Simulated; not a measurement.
## Electronic structure of CH5ClO2Si in real space

```xyz
10

Si   -0.4865    1.5026    0.1978
O     0.5779   -0.0517    0.3530
C     0.2997   -1.3910   -0.0997
O     0.6260    2.4471   -0.2470
H     1.3848    0.3315   -0.0382
H    -1.1402    1.4905    1.5214
Cl   -1.9309    0.8089   -1.1039
H     0.1849   -1.4084   -1.1825
H    -0.6297   -1.6925    0.3753
H     1.1140   -2.0371    0.2242
```

The product side of a reaction path; geometry: PBE0-D4/def2-TZVP.

These are results of RKS PBE0-D4/def2-TZVPP, not measurements.

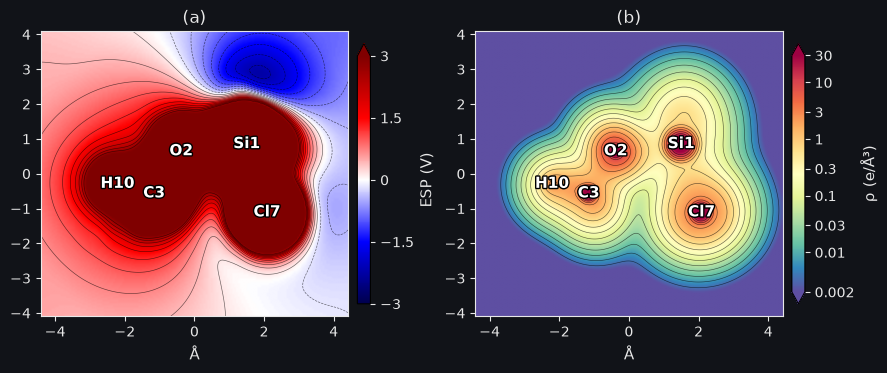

Figure 1. (a) molecular electrostatic potential; (b) electron density on the plane of atoms O2, C3 and H10.

### What do the fields say about this system?

Atoms in the plane: Si, O, C, Cl and H. C–O (1.44 Å): ρ at the midpoint is about 1.9 e/Å³, with its minimum of 1.6 e/Å³ about 0.5 Å from C. Si–Cl (2.06 Å): ρ at the midpoint is about 0.89 e/Å³. C–H (1.09 Å): ρ is about 2.1 e/Å³ halfway. In this plane, outside the dense part of the molecule, the potential is most negative (−2.2 V) near O4, which lies off the plane.

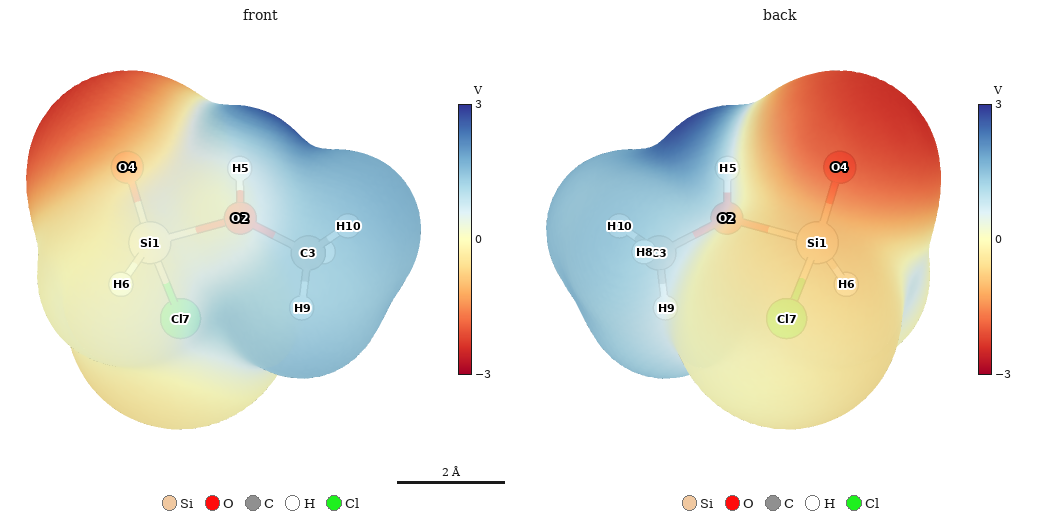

Figure 2. The molecular electrostatic potential painted on the density surface at 0.001 e/bohr³, seen from the front and from behind; the colour scale runs from red (negative) to blue (positive).

### Which sites attract a positive test charge, and which a negative one?

A positive charge is drawn to the negative regions and a negative charge to the positive ones. The most negative region (about −2.4 V) lies over O4, the most positive (about +2.7 V) over H5. O4 is a likely acceptor of a hydrogen bond.

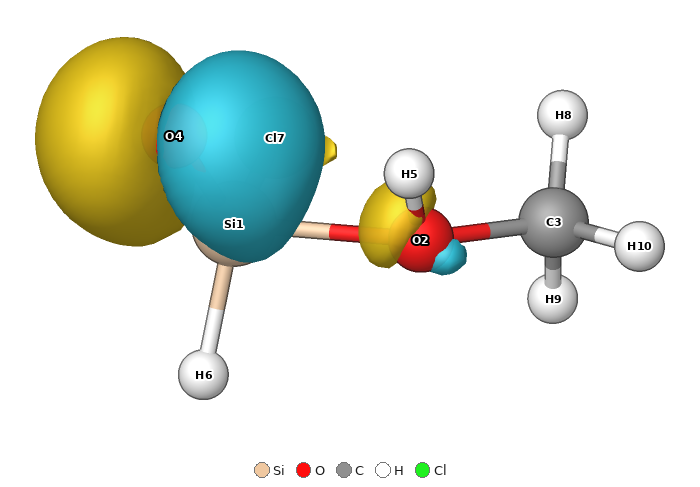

Figure 3. The HOMO−1 at ±0.15 Å⁻³ᐟ² (yellow and cyan are the two phases), seen from one side.

### Describe this orbital and give its energy.

It lies mainly on O4 (about 75 %) and Si1 (about 15 %); largely a lone pair of O4. Its energy is −7.77 eV.

The PBE0-D4/def2-TZVPP run behind this (10 atoms in its input) took 8.5 s (wall time) on 4 threads of AMD EPYC. Command: `dft run in.yaml --threads 4 --pin off --events-out ev --progress --plain --max-ram 9574MiB`. The host was shared, and the program was a development build.
